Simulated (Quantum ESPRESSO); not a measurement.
# Voltage at the next charge: Nb2CS2 MXene, 1 layer against an electrode

How the rows were computed: Quantum ESPRESSO 7.5, PBEsol, GBRV ultrasoft; ESM with bc3, a metal electrode 5.17 Å above the top atoms; cell area 9.331 Å²; ions fixed. V is the potential energy of an electron at the electrode over the slab's Fermi level, divided by e, so that it equals the work function at zero charge; positive charge removes electrons.

```tsv
charge (e a cell)	V (V)
0	5.637
0.0129	6.694
0.0258	7.761
```

To predict: What is V at a charge of 0.0516 e, and what capacitance do the rows imply?

**Worked estimate.** The last two rows give dV/dq = (7.761 − 6.694)/(0.0258 − 0.0129) = 82.7 V/e, so C = 1602/(9.331 × 82.7) = 2.08 µF/cm², an effective gap of 8.854/2.08 = 4.27 Å. At constant C, V = 7.761 + 82.7 × 0.0258 = 9.89 V.

What the calculation gave: V = 9.906 V; the estimate misses by −0.01 V, 0.5 % of the step. Over the three intervals C goes 2.09, 2.08 and 2.07 µF/cm².

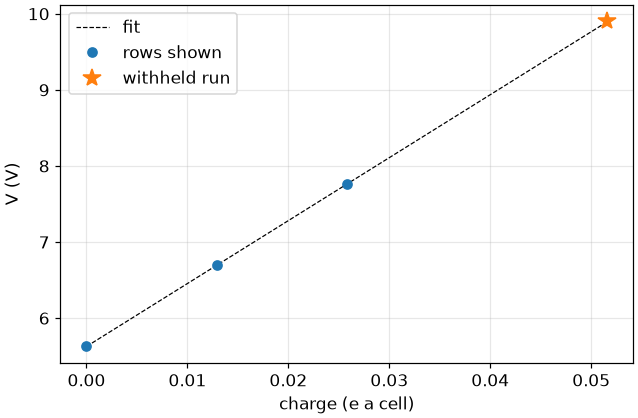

The rows shown, the fit and the withheld run.

**Limits.** Vacuum fills the gap; a dielectric or electrolyte would change C. The slab is thin.

Wall times in the study that this comes from, which may hold more runs than are used here (Quantum ESPRESSO's pw.x, SCF, PBEsol, Nb2CS2, 5 atoms, k-mesh 24×24×1, cutoff 40 Ry): 4 runs, 3.3 to 4.5 min each, on 4 MPI ranks of Arm Neoverse V2, shared host.

[Logs are printed without paths, hosts, clocks, repeated set-up lines and the standing remarks that a program may print on its own settings, such as how far it seeks lower states.]
